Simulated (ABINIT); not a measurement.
# TaSi: geometry relaxation

- system: TaSi (2 atoms in the cell)
- method: Kohn-Sham DFT of a periodic cell, PBE with D3(BJ), JTH PAW PBE v2.0 (ABINIT 10.8.3)

The run did not end well.

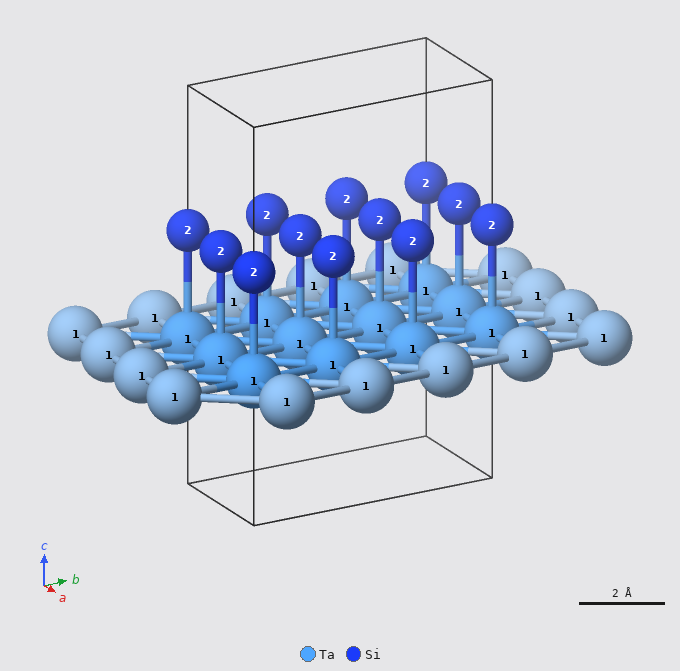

Fig. 1: The starting structure (ball-and-stick view of the 2 × 3 repeat of the cell, with the vacuum cut short, seen slightly off an axis; neighbours outside the cell are drawn fainter; atoms are numbered from 1 in the order of the input).

**Outcome**

- outcome: stopped at the time limit
- electrons treated: 17
- free energy: −1711.3913 eV
- Fermi energy: −3.313 eV
- gap on the k-point mesh: none (metallic)
- final volume: 188.47 Å³
- largest force (length of the vector) at the end: 0.071 eV/Å
- hardware: 4 threads of Arm Neoverse V2, 24 GiB of memory available, shared host
- wall time: 5 min
- peak memory: 0.32 GiB

**What went wrong**

The run was cut off by its time limit, so the output is incomplete.

**The input**
```
pp_dirpath "./"
pseudos "Ta.GGA_PBE-JTH.xml, Si.GGA_PBE-JTH.xml"

acell 5.1751850676 5.1751827809 54.8342207528
rprim
     1.0000000000     0.0000000000     0.0000000000
    -0.4999983952     0.8660263303     0.0000000000
     0.0000000000     0.0000000000     1.0000000000
ntypat 2
znucl 73 14
natom 2
typat 1 2
xred
     0.0000000000     0.0000000000     0.2306600000
     0.0000000000     0.0000000000     0.3207400000
chkprim 0
chksymtnons 0
tolsym 1.0e-6
nsym 1

ecut 517.016339 eV
pawecutdg 38.0
pawxcdev 0
pawovlp -1

kptopt 2
ngkpt 11 11 1
nshiftk 1
shiftk 0.0 0.0 0.0

ixc 11
vdw_xc 7

nband 13
occopt 3
tsmear 0.05 eV

nstep 120
tolvrs 1.0e-9

iomode 3
prtwf 0
prtden 0
prteig 0
prtebands 0
enunit 2

ionmov 22
ntime 60
tolmxf 0.0001
```

Launch command:
```bash
mpirun --bind-to none -np 4 abinit run.abi > log 2>&1
```

**What the program printed**
```
.Version 10.8.3 of ABINIT
 Symmetries : space group P1 (#  1); Bravais aP (primitive triclinic)
================================================================================
 Values of the parameters that define the memory need of the present run
     intxc =       0    ionmov =      22      iscf =      17    lmnmax =      18
     lnmax =       6     mgfft =     216  mpssoang =       3    mqgrid =   15217
     natom =       2  nloc_mem =       2    nspden =       1   nspinor =       1
    nsppol =       1      nsym =       1    n1xccc =       1    ntypat =       2
    occopt =       3   xclevel =       2
       mpw =        5075          nfft =      124416          nkpt =          61
Pmy_natom=         1
 PAW method is used; the additional fine FFT grid is defined by:
   mgfftf=       320    nfftf =    288000
================================================================================
================================================================================

--------------------------------------------------------------------------------
------------- Echo of variables that govern the present computation ------------
--------------------------------------------------------------------------------
 -outvars: echo values of preprocessed input variables --------
            acell      5.1751850676E+00  5.1751827809E+00  5.4834220753E+01 Bohr
              amu      1.80947900E+02  2.80855000E+01
          chkprim           0
      chksymtnons           0
             ecut      1.90000000E+01 Hartree
           enunit           2
           ionmov          22
                       outvar_i_n : Printing only first  50 k-points.
              ixc          11
                       outvar_i_n : Printing only first  50 k-points.
           kptopt           2
         kptrlatt       11    0    0      0   11    0      0    0    1
          kptrlen      5.69270106E+01
            natom           2
            nband          13
            ngfft          24      24     216
          ngfftdg          30      30     320
             nkpt          61
            nstep         120
             nsym           1
            ntime          60
           ntypat           2
                       prtocc : prtvol=0, do not print more k-points.
           occopt           3
        pawecutdg      3.80000000E+01 Hartree
          pawovlp     -1.0000000000E+00
         pawxcdev           0
           prtden           0
        prtebands           0
           prteig           0
            prtwf           0
            rprim      1.0000000000E+00  0.0000000000E+00  0.0000000000E+00
                      -4.9999839520E-01  8.6602633030E-01  0.0000000000E+00
                       0.0000000000E+00  0.0000000000E+00  1.0000000000E+00
          spgroup           1
           tolmxf      1.00000000E-04
           tolsym      1.00000000E-06
           tolvrs      1.00000000E-09
           tsmear      1.83746611E-03 Hartree
            typat      1  2
           useylm           1
           vdw_xc           7
                       outvars : Printing only first  50 k-points.
           xangst      0.0000000000E+00  0.0000000000E+00  6.6930658287E+00
                       0.0000000000E+00  0.0000000000E+00  9.3069189885E+00
            xcart      0.0000000000E+00  0.0000000000E+00  1.2648061359E+01
                       0.0000000000E+00  0.0000000000E+00  1.7587527964E+01
             xred      0.0000000000E+00  0.0000000000E+00  2.3066000000E-01
                       0.0000000000E+00  0.0000000000E+00  3.2074000000E-01
            znucl       73.00000   14.00000

================================================================================

 chkinp: Checking input parameters for consistency.

================================================================================
== DATASET  1 ==================================================================

--- !DatasetInfo
iteration_state: {dtset: 1, }
dimensions: {natom: 2, nkpt: 61, mband: 13, nsppol: 1, nspinor: 1, nspden: 1, mpw: 5075, }
cutoff_energies: {ecut:  19.0, pawecutdg:  38.0, }
electrons: {nelect:   1.70000000E+01, charge:   0.00000000E+00, occopt:   3.00000000E+00, tsmear:   1.83746611E-03, }
meta: {optdriver: 0, ionmov: 22, optcell: 0, iscf: 17, paral_kgb: 0, }
...

 Exchange-correlation functional for the present dataset will be:
  GGA: Perdew-Burke-Ernzerhof functional - ixc=11
  J.P.Perdew, K.Burke, M.Ernzerhof, PRL 77, 3865 (1996)

 Real(R)+Recip(G) space primitive vectors, cartesian coordinates (Bohr,Bohr^-1):
 R(1)=  5.1751851  0.0000000  0.0000000  G(1)=  0.1932298  0.1115608  0.0000000
 R(2)= -2.5875831  4.4818446  0.0000000  G(2)=  0.0000000  0.2231224  0.0000000
 R(3)=  0.0000000  0.0000000 54.8342208  G(3)=  0.0000000  0.0000000  0.0182368
 Unit cell volume ucvol=  1.2718455E+03 bohr^3
 Angles (23,13,12)=  9.00000000E+01  9.00000000E+01  1.19999894E+02 degrees

 Coarse grid specifications (used for wave-functions):

 getcut: wavevector=  0.0000  0.0000  0.0000  ngfft=  24  24 216
         ecut(hartree)=     19.000   => boxcut(ratio)=   2.00752

 Fine grid specifications (used for densities):

 getcut: wavevector=  0.0000  0.0000  0.0000  ngfft=  30  30 320
         ecut(hartree)=     38.000   => boxcut(ratio)=   2.09055

--- Pseudopotential description ------------------------------------------------
- pspini: atom type   1  psp file is ./Ta.GGA_PBE-JTH.xml
 Pseudopotential format is: paw10
 basis_size (lnmax)=  6 (lmn_size= 18), orbitals=   0   0   1   1   2   2
 Spheres core radius: rc_sph= 2.41973345
 Shapefunction is SIN type: shapef(r)=[sin(pi*r/rshp)/(pi*r/rshp)]**2
 Radius for shape functions =  2.11065461
 Compensation charge density is not taken into account in XC energy/potential

- pspini: atom type   2  psp file is ./Si.GGA_PBE-JTH.xml
 Pseudopotential format is: paw10
 basis_size (lnmax)=  4 (lmn_size=  8), orbitals=   0   0   1   1
 Spheres core radius: rc_sph= 1.90944987
 Shapefunction is BESSEL type: shapef(r,l)=aa(1,l)*jl(q(1,l)*r)+aa(2,l)*jl(q(2,l)*r)
 Radius for shape functions =  1.60149249
 Compensation charge density is not taken into account in XC energy/potential

   1.38790403E+03                                ecore*ucvol(ha*bohr**3)
--------------------------------------------------------------------------------

================================================================================

=== [ionmov=22] Limited-memory Broyden-Fletcher-Goldfarb-Shanno method
================================================================================

--- Iteration: ( 1/60) Internal Cycle: (1/1)
--------------------------------------------------------------------------------

---SELF-CONSISTENT-FIELD CONVERGENCE--------------------------------------------

--- !BeginCycle
iteration_state: {dtset: 1, itime: 1, icycle: 1, }
solver: {iscf: 17, nstep: 120, nline: 4, wfoptalg: 10, }
tolerances: {tolvrs: 1.00E-09, }
...

     iter   Etot(hartree)      deltaE(h)  residm     nres2
 ETOT  1  -62.487199136204    -6.249E+01 2.536E+00 2.916E+00
 ETOT  2  -62.896761278022    -4.096E-01 2.581E-02 4.175E-01
 ETOT  3  -62.893968918360     2.792E-03 1.007E-02 6.208E-02
 ETOT  4  -62.893584785205     3.841E-04 5.877E-03 3.624E-02
 ETOT  5  -62.893410287791     1.745E-04 8.185E-03 1.486E-02
 ETOT  6  -62.893174290143     2.360E-04 2.250E-03 9.930E-03
 ETOT  7  -62.893045603716     1.287E-04 9.110E-04 4.887E-03
 ETOT  8  -62.892872038092     1.736E-04 9.139E-04 2.892E-03
 ETOT  9  -62.892787299538     8.474E-05 2.983E-04 1.778E-03
 ETOT 10  -62.892690722272     9.658E-05 2.614E-04 1.136E-03
[... 72 further cycles ...]
 ETOT 83  -62.892464482119    -2.851E-09 5.693E-05 6.543E-09
 ETOT 84  -62.892464483435    -1.316E-09 3.065E-05 7.407E-09
 ETOT 85  -62.892464483633    -1.984E-10 5.703E-05 7.362E-09
 ETOT 86  -62.892464483614     1.923E-11 3.018E-05 7.373E-09
 ETOT 87  -62.892464483909    -2.954E-10 5.482E-05 6.822E-09
 ETOT 88  -62.892464486459    -2.549E-09 2.872E-05 3.725E-09
 ETOT 89  -62.892464488398    -1.940E-09 5.143E-05 1.775E-09
 ETOT 90  -62.892464488836    -4.371E-10 2.624E-05 1.459E-09
 ETOT 91  -62.892464489249    -4.139E-10 4.633E-05 1.103E-09
 ETOT 92  -62.892464489723    -4.739E-10 2.306E-05 5.799E-10

 At SCF step   92       nres2   =  5.80E-10 < tolvrs=  1.00E-09 =>converged.

 Cartesian components of stress tensor (hartree/bohr^3)
  sigma(1 1)=  2.00343006E-05  sigma(3 2)=  4.43283274E-12
  sigma(2 2)=  2.00337631E-05  sigma(3 1)= -3.73297991E-12
  sigma(3 3)= -6.54716329E-06  sigma(2 1)= -9.12097476E-10

--- !ResultsGS
iteration_state: {dtset: 1, itime: 1, icycle: 1, }
comment   : Summary of ground state results
lattice_vectors:
- [  5.1751851,   0.0000000,   0.0000000, ]
- [ -2.5875831,   4.4818446,   0.0000000, ]
- [  0.0000000,   0.0000000,  54.8342208, ]
lattice_lengths: [   5.17519,    5.17518,   54.83422, ]
lattice_angles: [ 90.000,  90.000, 120.000, ] # degrees, (23, 13, 12)
lattice_volume:   1.2718455E+03
convergence: {deltae: -4.739E-10, res2:  5.799E-10, residm:  2.306E-05, diffor: null, }
etotal    :  -6.28924645E+01
entropy   :   0.00000000E+00
fermie    :  -1.21763041E-01
cartesian_stress_tensor: # hartree/bohr^3
- [  2.00343006E-05,  -9.12097476E-10,  -3.73297991E-12, ]
- [ -9.12097476E-10,   2.00337631E-05,   4.43283274E-12, ]
- [ -3.73297991E-12,   4.43283274E-12,  -6.54716329E-06, ]
pressure_GPa:  -3.2874E-01
xred      :
- [  0.0000E+00,   0.0000E+00,   2.3066E-01, Ta]
- [  0.0000E+00,   0.0000E+00,   3.2074E-01, Si]
cartesian_forces: # hartree/bohr
- [ -4.84889037E-09,  -2.44157140E-10,  -1.59146526E-03, ]
- [  4.84889037E-09,   2.44157140E-10,   1.59146526E-03, ]
force_length_stats: {min:   1.59146526E-03, max:   1.59146526E-03, mean:   1.59146526E-03, }
...

 Integrated electronic density in atomic spheres:
 ------------------------------------------------
 Atom  Sphere_radius  Integrated_density
    1        2.41973         10.72998587
    2        1.90945          1.43350261

---OUTPUT-----------------------------------------------------------------------

 Cartesian coordinates (xcart) [bohr]
  0.00000000000000E+00  0.00000000000000E+00  1.26480613588408E+01
  0.00000000000000E+00  0.00000000000000E+00  1.75875279642531E+01
 Reduced coordinates (xred)
  0.00000000000000E+00  0.00000000000000E+00  2.30660000000000E-01
  0.00000000000000E+00  0.00000000000000E+00  3.20740000000000E-01
 Cartesian forces (fcart) [Ha/bohr]; max,rms= 1.59147E-03 9.18833E-04 (free atoms)
 -4.84889036852830E-09 -2.44157139884643E-10 -1.59146525580143E-03
  4.84889036852830E-09  2.44157139884643E-10  1.59146525580143E-03
 Gradient of E wrt nuclear positions in reduced coordinates (gred)
  2.50939050296371E-08 -1.14526323528434E-08  8.72667571570271E-02
 -2.50939050296371E-08  1.14526323528434E-08 -8.72667571570271E-02
 Total energy (etotal) [Ha]= -6.28924644897233E+01

--- Iteration: ( 2/60) Internal Cycle: (1/1)
--------------------------------------------------------------------------------

---SELF-CONSISTENT-FIELD CONVERGENCE--------------------------------------------

--- !BeginCycle
iteration_state: {dtset: 1, itime: 2, icycle: 1, }
solver: {iscf: 17, nstep: 120, nline: 4, wfoptalg: 10, }
tolerances: {tolvrs: 1.00E-09, }
...

     iter   Etot(hartree)      deltaE(h)  residm     nres2
 ETOT  1  -62.892464862505    -6.289E+01 3.049E-04 1.598E-04
 ETOT  2  -62.892469942394    -5.080E-06 2.710E-05 8.477E-05
 ETOT  3  -62.892469260608     6.818E-07 4.226E-05 1.242E-05
 ETOT  4  -62.892469240985     1.962E-08 1.648E-05 2.643E-06
 ETOT  5  -62.892469232823     8.162E-09 3.251E-05 8.101E-07
 ETOT  6  -62.892469230623     2.200E-09 2.034E-05 5.476E-08
 ETOT  7  -62.892469230706    -8.377E-11 3.128E-05 8.278E-09
 ETOT  8  -62.892469230809    -1.027E-10 3.047E-05 2.341E-09
 ETOT  9  -62.892469230828    -1.947E-11 2.621E-05 1.467E-09
 ETOT 10  -62.892469230826     2.068E-12 3.279E-05 9.950E-10

 At SCF step   10       nres2   =  9.95E-10 < tolvrs=  1.00E-09 =>converged.

 Cartesian components of stress tensor (hartree/bohr^3)
  sigma(1 1)=  2.01882751E-05  sigma(3 2)= -3.06764197E-13
  sigma(2 2)=  2.01877328E-05  sigma(3 1)= -1.14392353E-12
  sigma(3 3)= -5.71818392E-06  sigma(2 1)= -9.08345411E-10

--- !ResultsGS
iteration_state: {dtset: 1, itime: 2, icycle: 1, }
comment   : Summary of ground state results
lattice_vectors:
- [  5.1751851,   0.0000000,   0.0000000, ]
- [ -2.5875831,   4.4818446,   0.0000000, ]
- [  0.0000000,   0.0000000,  54.8342208, ]
lattice_lengths: [   5.17519,    5.17518,   54.83422, ]
lattice_angles: [ 90.000,  90.000, 120.000, ] # degrees, (23, 13, 12)
lattice_volume:   1.2718455E+03
convergence: {deltae:  2.068E-12, res2:  9.950E-10, residm:  3.279E-05, diffor: null, }
etotal    :  -6.28924692E+01
entropy   :   0.00000000E+00
fermie    :  -1.21752486E-01
cartesian_stress_tensor: # hartree/bohr^3
- [  2.01882751E-05,  -9.08345411E-10,  -1.14392353E-12, ]
- [ -9.08345411E-10,   2.01877328E-05,  -3.06764197E-13, ]
- [ -1.14392353E-12,  -3.06764197E-13,  -5.71818392E-06, ]
pressure_GPa:  -3.3989E-01
xred      :
- [ -1.2493E-09,   5.7015E-10,   2.3063E-01, Ta]
- [  1.2493E-09,  -5.7015E-10,   3.2077E-01, Si]
cartesian_forces: # hartree/bohr
- [ -7.92759174E-11,  -6.33630254E-10,  -1.38866381E-03, ]
- [  7.92759174E-11,   6.33630254E-10,   1.38866381E-03, ]
force_length_stats: {min:   1.38866381E-03, max:   1.38866381E-03, mean:   1.38866381E-03, }
...

 Integrated electronic density in atomic spheres:
 ------------------------------------------------
 Atom  Sphere_radius  Integrated_density
    1        2.41973         10.73226952
    2        1.90945          1.43101620

---OUTPUT-----------------------------------------------------------------------

 Cartesian coordinates (xcart) [bohr]
 -7.94049269301491E-09  2.55533903931933E-09  1.26464698935850E+01
  7.94049269301491E-09 -2.55533903931933E-09  1.75891194295089E+01
 Reduced coordinates (xred)
 -1.24926417894543E-09  5.70153428896915E-10  2.30630976787233E-01
  1.24926417894543E-09 -5.70153428896915E-10  3.20769023212767E-01
 Cartesian forces (fcart) [Ha/bohr]; max,rms= 1.38866E-03 8.01745E-04 (free atoms)
 -7.92759174429784E-11 -6.33630254175395E-10 -1.38866380508366E-03
  7.92759174429784E-11  6.33630254175395E-10  1.38866380508366E-03
 Gradient of E wrt nuclear positions in reduced coordinates (gred)
  4.10267544171192E-10  2.63469927984730E-09  7.61462976393804E-02
 -4.10267544171192E-10 -2.63469927984730E-09 -7.61462976393804E-02
 Total energy (etotal) [Ha]= -6.28924692308264E+01

 Difference of energy with previous step (new-old):
           Absolute (Ha)=-4.74110E-06
           Relative     =-7.53843E-08

--- Iteration: ( 3/60) Internal Cycle: (1/1)
--------------------------------------------------------------------------------

---SELF-CONSISTENT-FIELD CONVERGENCE--------------------------------------------

--- !BeginCycle
iteration_state: {dtset: 1, itime: 3, icycle: 1, }
solver: {iscf: 17, nstep: 120, nline: 4, wfoptalg: 10, }
tolerances: {tolvrs: 1.00E-09, }
...

     iter   Etot(hartree)      deltaE(h)  residm     nres2
 ETOT  1  -62.892280078546    -6.289E+01 1.429E-02 7.106E-03
 ETOT  2  -62.892516538838    -2.365E-04 1.162E-04 3.709E-03
 ETOT  3  -62.892485670752     3.087E-05 3.327E-05 4.868E-04
 ETOT  4  -62.892484933100     7.377E-07 1.480E-04 9.755E-05
 ETOT  5  -62.892484694183     2.389E-07 3.468E-05 3.303E-05
```

**Trajectory as extended XYZ (Å, eV, eV/Å), 2 frames, from step=0 to step=1**
```
2
Lattice="2.7386 0.0000 0.0000 -1.3693 2.3717 -0.0000 0.0000 0.0000 29.0170" Properties=species:S:1:pos:R:3:forces:R:3 step=0 energy=-1711.39114
Ta    0.0000    0.0000    6.6931    0.0000   0.0000  -0.0818
Si    0.0000    0.0000    9.3069    0.0000   0.0000   0.0818
2
Lattice="2.7386 0.0000 0.0000 -1.3693 2.3717 -0.0000 0.0000 0.0000 29.0170" Properties=species:S:1:pos:R:3:forces:R:3 step=1 energy=-1711.39127
Ta    0.0000    0.0000    6.6922    0.0000   0.0000  -0.0714
Si    0.0000    0.0000    9.3078    0.0000   0.0000   0.0714
```
